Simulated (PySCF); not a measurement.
# C2H11AlS2Si: runs on many settings, part 2 of 2

PySCF 2.14.0. Atoms count from 0. The steps go on from the part before.

## Step 4: Shielding tensors: mPW1PW91/pcSseg-1 in methanol

The job: settings as JSON, then the geometry in Å.

```
{"job": {"kind": "nmr", "xc": "mPW1PW91", "basis": "pcSseg-1", "solvent": "methanol", "pop": false}, "charge": 0, "multiplicity": 1}
C     -1.525625    -1.836115    -0.608724
S     -1.848537    -0.074886    -0.917646
C     -2.224480     0.475779     0.769676
Al     0.444070     0.784572    -0.830891
S      1.368247    -0.304046     0.869651
Si     3.241854     0.636181     0.503185
H     -0.724747    -1.942774     0.120114
H     -2.442089    -2.298969    -0.256067
H     -1.228838    -2.273213    -1.557029
H     -3.100047    -0.058787     1.124437
H     -1.365326     0.296417     1.417061
H     -2.433590     1.540390     0.714067
H      0.054643     2.257940    -0.532086
H      0.892473     0.340146    -2.246798
H      4.107913    -0.343855    -0.134117
H      3.047157     1.797170    -0.364787
H      3.729922     1.016081     1.819229
```

With the program's defaults for keys left out, this is: GIAO mPW1PW91/pcSseg-1 NMR shielding, non-relativistic, IEF-PCM methanol.

What it wrote:

```text
coarse grid: 15488 points
cycle   1  E = -1411.1148753712  dE =  1.638e-01  |g| = 3.268e-01  |ddm| = 3.581e+00
cycle   2  E = -1411.1203425679  dE = -5.467e-03  |g| = 3.148e-01  |ddm| = 7.993e-01
cycle   3  E = -1411.1458795622  dE = -2.554e-02  |g| = 3.428e-02  |ddm| = 4.099e-01
cycle   4  E = -1411.1461408027  dE = -2.612e-04  |g| = 9.007e-03  |ddm| = 4.441e-02
cycle   5  E = -1411.1461574796  dE = -1.668e-05  |g| = 3.710e-03  |ddm| = 1.253e-02
cycle   6  E = -1411.1461607162  dE = -3.237e-06  |g| = 6.789e-04  |ddm| = 4.075e-03
final grid: 128816 points
cycle   7  E = -1411.1819685527  dE = -2.186e-05  |g| = 5.213e-03  |ddm| = 2.083e-02
cycle   8  E = -1411.1819661765  dE =  2.376e-06  |g| = 6.031e-03  |ddm| = 9.099e-03
cycle   9  E = -1411.1819748833  dE = -8.707e-06  |g| = 2.225e-04  |ddm| = 4.889e-03
cycle  10  E = -1411.1819748937  dE = -1.044e-08  |g| = 7.977e-05  |ddm| = 3.130e-04
cycle  11  E = -1411.1819748951  dE = -1.419e-09  |g| = 2.421e-05  |ddm| = 1.251e-04
cycle  12  E = -1411.1819748953  dE = -1.774e-10  |g| = 3.473e-06  |ddm| = 3.678e-05
converged SCF energy = -1411.1819748953

GIAO shielding tensors (ppm)
atom      isotropic    diamagn.    paramagn.     s11        s22        s33       span
  0 C      162.861     253.521     -90.659    145.991    156.180    186.413     40.422
  1 S      603.981    1060.404    -456.423    463.783    612.130    736.030    272.247
  2 C      162.188     254.084     -91.896    143.667    156.844    186.053     42.386
  3 Al     422.844     797.114    -374.270    399.665    432.093    436.775     37.110
  4 S      921.615    1063.320    -141.704    904.545    922.003    938.299     33.754
  5 Si     415.786     879.099    -463.313    379.215    417.299    450.843     71.628
  6 H       28.882      32.579      -3.697     21.624     30.309     34.713     13.088
  7 H       29.239      29.199       0.040     23.796     26.377     37.544     13.748
  8 H       29.414      30.218      -0.804     24.975     25.493     37.775     12.801
  9 H       29.246      29.402      -0.156     23.834     26.373     37.532     13.699
 10 H       28.748      32.592      -3.844     21.807     30.355     34.082     12.275
 11 H       29.363      30.414      -1.051     24.898     25.549     37.643     12.745
 12 H       27.985      31.846      -3.860     24.044     26.766     33.146      9.101
 13 H       27.869      31.418      -3.549     23.733     26.590     33.284      9.551
 14 H       27.147      28.500      -1.353     22.653     24.783     34.005     11.352
 15 H       27.073      28.502      -1.429     22.659     26.329     32.231      9.572
 16 H       27.002      28.321      -1.318     22.457     24.584     33.967     11.510
```

Run time: 26 s. Hardware: 1 thread of Arm Neoverse V2, shared host; peak memory 0.94 GiB.

Shifts follow as δ = σ(reference) − σ, with reference shieldings (ppm) from runs at the same level and on the same kind of geometry: ¹H TMS 31.74, ¹³C TMS 187.0, ²⁹Si TMS 347.7. The references are single molecules in the same continuum. Atoms listed in one row are averaged.

```csv
atoms,environment,σ (ppm),δ (ppm)
"C0, C2",methyl carbon bonded to S,162.5,24.5
"H14, H15, H16",hydrogen on a silicon bonded to S,27.07,4.67
"H12, H13",hydrogen on an aluminium bonded to 2 S,27.93,3.81
"H6, H7, H8, H9, H10, H11",hydrogen on a methyl carbon bonded to S,29.15,2.59
S1,"sulfur bonded to 2 C, Al",604,–
S4,"sulfur bonded to Al, Si",922,–
Al3,"aluminium bonded to 2 S, 2 H",422.8,–
Si5,"silicon bonded to S, 3 H",415.8,-68.1
```

## Step 5: TDDFT and polarisability: LDA/6-31G

Settings changed since step 4:

```diff
@@ -1,2 +1,2 @@
-{"job": {"kind": "nmr", "xc": "mPW1PW91", "basis": "pcSseg-1", "solvent": "methanol", "pop": false}, "charge": 0, "multiplicity": 1}
+{"job": {"kind": "uv", "xc": "LDA", "basis": "6-31G", "nstates": 12, "ntriplets": 5, "tda": false}, "charge": 0, "multiplicity": 1}
 C     -1.525625    -1.836115    -0.608724
```

Level: TDDFT LDA/6-31G, vertical, gas phase, core orbitals frozen in the response.

What it wrote:

```text
coarse grid: 15488 points
cycle   1  E = -1405.2461127381  dE =  2.776e-01  |g| = 4.697e-01  |ddm| = 3.736e+00
cycle   2  E = -1405.1275218784  dE =  1.186e-01  |g| = 7.649e-01  |ddm| = 1.736e+00
cycle   3  E = -1405.3151299717  dE = -1.876e-01  |g| = 8.207e-02  |ddm| = 1.275e+00
cycle   4  E = -1405.3179437205  dE = -2.814e-03  |g| = 2.683e-02  |ddm| = 2.386e-01
cycle   5  E = -1405.3181764630  dE = -2.327e-04  |g| = 8.283e-03  |ddm| = 4.950e-02
cycle   6  E = -1405.3181983356  dE = -2.187e-05  |g| = 1.943e-03  |ddm| = 1.525e-02
cycle   7  E = -1405.3181996771  dE = -1.341e-06  |g| = 5.082e-04  |ddm| = 4.026e-03
final grid: 128816 points
cycle   8  E = -1405.2235391792  dE = -5.259e-06  |g| = 4.177e-03  |ddm| = 1.602e-02
cycle   9  E = -1405.2235341746  dE =  5.005e-06  |g| = 5.928e-03  |ddm| = 1.095e-02
cycle  10  E = -1405.2235440184  dE = -9.844e-06  |g| = 5.384e-04  |ddm| = 6.498e-03
cycle  11  E = -1405.2235441145  dE = -9.615e-08  |g| = 9.800e-05  |ddm| = 9.824e-04
cycle  12  E = -1405.2235441181  dE = -3.537e-09  |g| = 1.996e-05  |ddm| = 2.138e-04
cycle  13  E = -1405.2235441182  dE = -1.583e-10  |g| = 5.549e-06  |ddm| = 4.609e-05
converged SCF energy = -1405.2235441182

Static polarisability (au): isotropic 105.275, principal 90.975 94.288 130.561

Singlet excitations
state   eV       nm        f      main configurations
  1   4.6837    264.7   0.00591   H->L 0.90, H->L+1 0.08
  2   4.8508    255.6   0.00348   H->L+1 0.90
  3   4.8794    254.1   0.00123   H->L+2 0.96
  4   5.2981    234.0   0.00037   H->L+3 0.99
  5   6.0293    205.6   0.03853   H-1->L 0.87, H-1->L+2 0.08
  6   6.1604    201.3   0.01386   H-1->L+1 0.65, H-1->L+2 0.24
  7   6.1817    200.6   0.00748   H->L+4 0.93
  8   6.2075    199.7   0.00783   H-1->L+2 0.66, H-1->L+1 0.27
  9   6.2855    197.3   0.00268   H-2->L 0.94
 10   6.3967    193.8   0.00346   H-3->L 0.96
 11   6.5873    188.2   0.00269   H->L+5 0.42, H-2->L+1 0.23, H-3->L+2 0.17
 12   6.5962    188.0   0.00596   H->L+5 0.51, H-2->L+1 0.27, H-3->L+1 0.10

Triplet excitations (Tamm-Dancoff, eV): 4.4491 4.7522 4.8331 5.1938 5.7255
```

Run time: 12 s. Hardware: 1 thread of Arm Neoverse V2, shared host; peak memory 0.59 GiB.

Frontier orbitals and where they lie:

```csv
orbital,eV,atoms
HOMO−3,-7.11,"Al3 37 %, H12 29 %, H13 12 %"
HOMO−2,-7.01,"S1 53 %, Al3 13 %, H13 12 %"
HOMO−1,-6.64,"S4 63 %, Al3 15 %, H13 8 %"
HOMO,-5.35,"S4 78 %, H13 7 %, H12 6 %"
LUMO,-0.80,"Si5 35 %, S4 23 %, Al3 20 %"
LUMO+1,-0.56,"Al3 44 %, S1 19 %, Si5 14 %"
LUMO+2,-0.50,"S1 38 %, C2 23 %, Al3 14 %"
```

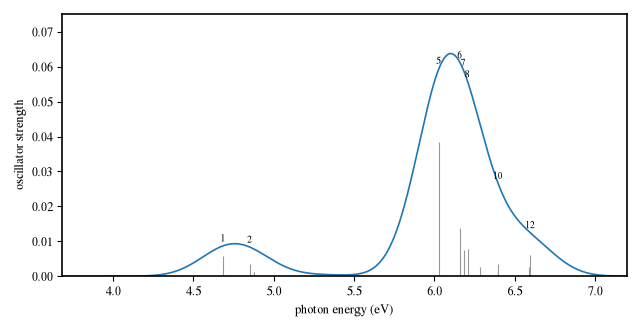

Absorption spectrum from the 12 singlet states computed; above the last one it falls off for lack of states. Lines are broadened to a width of 0.40 eV (Gaussian).

Further results of this job:

```csv
property,computed
dipole moment (D),3.21
polarisability (Å³),15.60
HOMO–LUMO gap (eV),4.55
−ε(HOMO) (eV),5.35
```

## Step 6: Excited states and response: PBE0/def2-SVPD

Settings changed since step 5:

```diff
@@ -1,2 +1,2 @@
-{"job": {"kind": "uv", "xc": "LDA", "basis": "6-31G", "nstates": 12, "ntriplets": 5, "tda": false}, "charge": 0, "multiplicity": 1}
+{"job": {"kind": "uv", "xc": "PBE0", "basis": "def2-SVPD", "nstates": 1, "ntriplets": 5, "tda": true}, "charge": 0, "multiplicity": 1}
 C     -1.525625    -1.836115    -0.608724
```

With the program's defaults for keys left out, this is: TDA PBE0/def2-SVPD, vertical, gas phase, core orbitals frozen in the response.

What it wrote:

```text
coarse grid: 15488 points
cycle   1  E = -1409.9342554555  dE =  1.424e-01  |g| = 3.130e-01  |ddm| = 4.651e+00
cycle   2  E = -1409.9367890133  dE = -2.534e-03  |g| = 3.081e-01  |ddm| = 1.128e+00
cycle   3  E = -1409.9652910144  dE = -2.850e-02  |g| = 5.218e-02  |ddm| = 5.910e-01
cycle   4  E = -1409.9662126115  dE = -9.216e-04  |g| = 1.463e-02  |ddm| = 1.417e-01
cycle   5  E = -1409.9662840625  dE = -7.145e-05  |g| = 3.136e-03  |ddm| = 3.951e-02
cycle   6  E = -1409.9662869980  dE = -2.935e-06  |g| = 9.356e-04  |ddm| = 7.424e-03
final grid: 128816 points
cycle   7  E = -1410.1179422708  dE = -2.426e-05  |g| = 7.576e-03  |ddm| = 7.379e-02
cycle   8  E = -1410.1179347349  dE =  7.536e-06  |g| = 9.157e-03  |ddm| = 2.307e-02
cycle   9  E = -1410.1179574626  dE = -2.273e-05  |g| = 3.637e-04  |ddm| = 1.258e-02
cycle  10  E = -1410.1179575034  dE = -4.084e-08  |g| = 1.114e-04  |ddm| = 9.749e-04
cycle  11  E = -1410.1179575069  dE = -3.501e-09  |g| = 4.369e-05  |ddm| = 2.872e-04
cycle  12  E = -1410.1179575076  dE = -6.744e-10  |g| = 8.304e-06  |ddm| = 9.267e-05
converged SCF energy = -1410.1179575076

Static polarisability (au): isotropic 123.976, principal 110.324 112.585 149.020

Singlet excitations
state   eV       nm        f      main configurations
  1   5.4460    227.7   0.01530   H->L 0.68, H->L+1 0.21

Triplet excitations (Tamm-Dancoff, eV): 5.1808 5.4821 5.5500 5.8152 5.9902
```

Run time: 32 s. Hardware: 1 thread of Arm Neoverse V2, shared host; peak memory 1 GiB.

In short: HOMO -6.68 eV, LUMO -0.20 eV; lowest singlet 5.45 eV.

## Step 7: Side by side: electronic excitations

Excitations and ground-state properties, with basis size and wall time:

```csv
run,lowest singlet (eV),brightest (eV),f,gap (eV),α (Å³),μ (D),functions,time
LDA/6-31G,4.68,6.03,0.039,4.55,15.60,3.21,92,12 s
PBE0/def2-SVPD,5.45,5.45,0.015,6.47,18.37,3.97,230,32 s
```

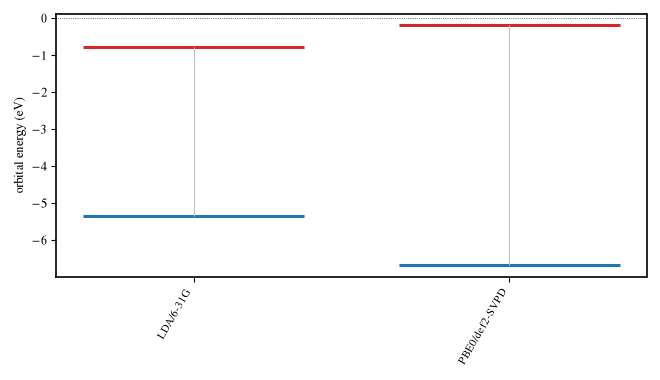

HOMO (blue) and LUMO (red) run by run.

## Step 8: Results

The summary covers parts 1 to 2.

```
                                                                             quantity                                              value
                                       largest coupling of the table (LC-wPBE/6-31G*)  ¹J(Al,H) Al3–H12, 225.2 Hz (mean over like pairs)
¹³C shifts against TMS (mPW1PW91/pcSseg-1, methanol, means over atoms taken as alike)                                           24.5 ppm
 ¹H shifts against TMS (mPW1PW91/pcSseg-1, methanol, means over atoms taken as alike)                               4.67, 3.81, 2.59 ppm
                                ²⁹Si shifts against TMS (mPW1PW91/pcSseg-1, methanol)                                          -68.1 ppm
                                    shieldings of S, Al (mPW1PW91/pcSseg-1, methanol)                  S1 604.0, S4 921.6, Al3 422.8 ppm
                                                           lowest singlet (LDA/6-31G)                        4.68 eV (265 nm), f = 0.006
                                             brightest single state of those computed                        state 5, 6.03 eV, f = 0.039
                                                                       lowest triplet                                            4.45 eV
                                                          range of the lowest singlet                                    4.68 to 5.45 eV
                                                        property runs in this session    5, of which 1 failed and 0 gave unsound results
```

Single values in the summary come from the first sound run of each kind (LDA/6-31G; mPW1PW91/pcSseg-1; LC-wPBE/6-31G*), which need not be the best level. Of the pairs tabulated at LC-wPBE/6-31G*, Al3–H12 (mean over like pairs) couples most strongly (225.2 Hz; Fermi contact 226.3 Hz). Couplings across rotatable bonds belong to this one conformer; where others are populated, the observed values are averages. At mPW1PW91/pcSseg-1: The widest tensor belongs to S1: span 272 ppm, with a paramagnetic part of -456 ppm. The first singlet state (HOMO→LUMO 0.90, HOMO→LUMO+1 0.08) lies at 4.68 eV and is weak; of the 12 states computed, the strongest absorption comes from state 5 at 6.03 eV. The lowest triplet lies 0.23 eV below the lowest singlet (triplets in Tamm-Dancoff, singlets in full TDDFT). At LDA/6-31G, states above −ε(HOMO) (5.35 eV) lie where TDDFT describes them poorly and they hang on the basis; the brightest is among them. The lowest singlet runs from 4.68 eV (LDA/6-31G) to 5.45 eV (PBE0/def2-SVPD), while the orbital gap spans 4.55 to 6.47 eV. Some runs use the Tamm-Dancoff approximation and others full TDDFT, which shifts states apart from functional and basis. The lowest state need not be the same one in every run. The runs solved for a few states only, so the brightest column depends on that window. Couplings from bases without tight functions are rough.
